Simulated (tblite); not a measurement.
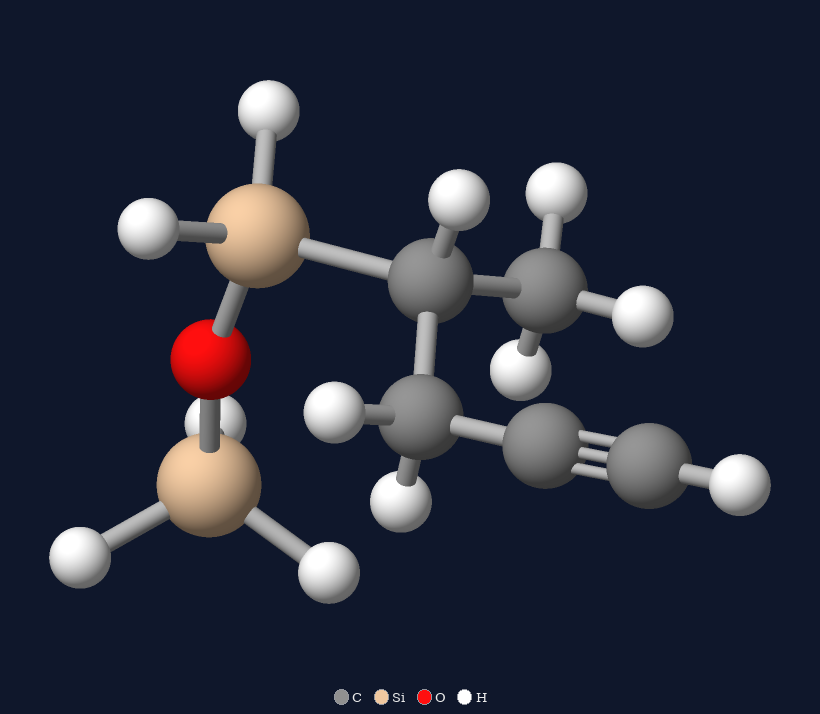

Simulated data, not a measurement (program: tblite).

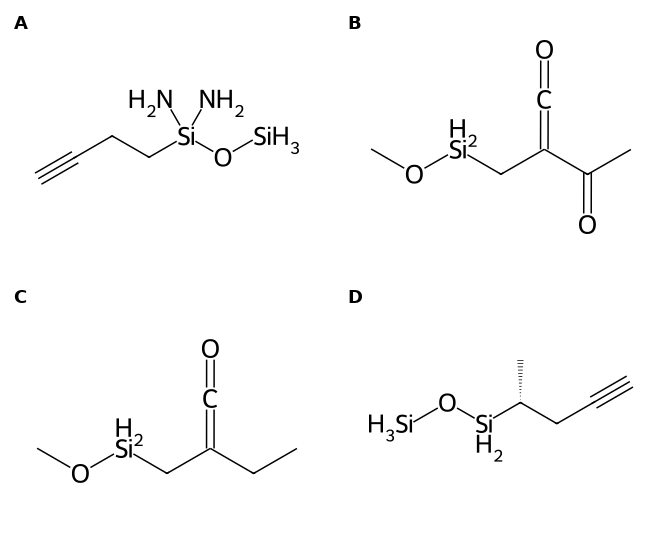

Which structural formula matches the 3D model?

Answer. D, `C#CC[C@@H](C)[SiH2]O[SiH3]`.

Timing: 4 timed runs behind this (inputs of 20 to 21 atoms) took 1.6 to 1.8 s of wall time each, on one thread of Arm Neoverse N1. The hosts were shared with other jobs, which can slow a run.
